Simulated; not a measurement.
System: Cu(100).

The structure is that after relaxation.

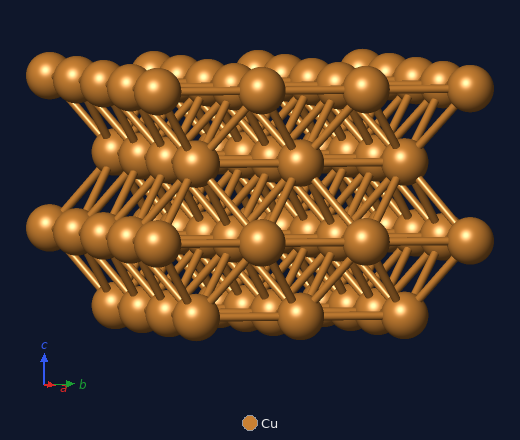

The structure (copper orange). 4×3×1 cells are drawn. Some periodic images of atoms are drawn too.

The cell holds 4 atoms: 4 Cu. Its edges and angles: a = 2.553 Å, b = 2.553 Å, c = 23.415 Å, α = 90.0°, β = 90.0°, γ = 90.0°. Vacuum lies along c.

```xyz
4
Lattice="2.5527 0.0000 0.0000 0.0000 2.5527 0.0000 0.0000 0.0000 23.4150" Properties=species:S:1:pos:R:3
Cu    1.2763    1.2763    9.0000
Cu    0.0000    0.0000   10.8050
Cu    1.2763    1.2763   12.6413
Cu    0.0000    0.0000   14.4180
```

Method: plane-wave DFT, PBE, built-in PAW. Settings: cutoff 420 eV, 12×12×1 k-mesh, smearing width 0.1 eV, metal Cu, face 100, adsorbate Cl, site hollow, 4 layers, coverage 0. Values taken over the cell's volume include its vacuum.

Running mean over 1.805 Å of the planar mean; the ramp of the sawtooth is left out.

Question: Predict the electron's electrostatic potential energy less the Fermi level against z.

In the vacuum the potential turns flat, and its height over the Fermi level, 4.58 eV, is the work function of the face beside that plateau.

The electron's electrostatic potential energy less the Fermi level by z:

```csv
z (Å),electron's electrostatic potential energy less the Fermi level (eV)
3,4.58
4,4.58
5,4.58
6,4.54
7,4.10
8,-1.44
9,-8.30
10,-8.72
11,-8.72
12,-8.55
13,-8.94
14,-8.80
15,-5.53
16,3.08
17,4.46
18,4.56
19,4.57
20,4.57
```

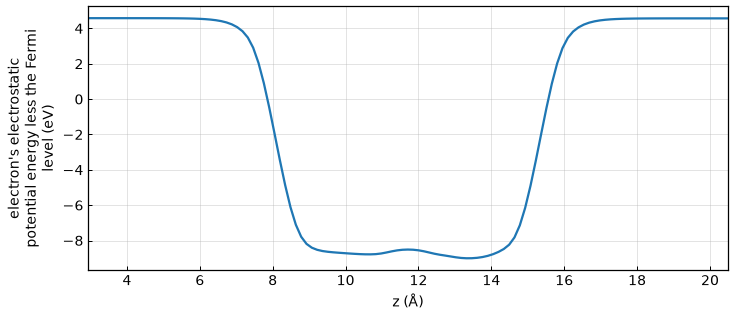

Electron's electrostatic potential energy less the Fermi level, plotted against z.

Wall times in the study that this comes from, which may hold more runs than are used here (PBE, cutoff 420 eV), all on 4 threads of AMD EPYC 9R45 (Zen 5), shared host:

| run | formula | atoms | k-mesh | wall time |
| --- | --- | --- | --- | --- |
| relaxation of atoms | Cu | 4 | 12×12×1 | 4.5 s |
| relaxation of atoms and DOS | Cu16Cl | 17 | 6×6×1 | 43 s |
| relaxation of atoms | Cu4Cl | 5 | 12×12×1 | 13 s |

[Logs are printed without paths, hosts, clocks, repeated set-up lines and the standing remarks that a program may print on its own settings, such as how far it seeks lower states.]

[Hosts, paths, dates, database ids (printed as entryN), source tags and the programs' standing remarks are cut or masked in the printed files.]

[Maps of the electrostatic potential energy from the program leave out the sawtooth potential of an applied field or a dipole correction, so their vacuum need not be flat; planar profiles and work functions include it.]
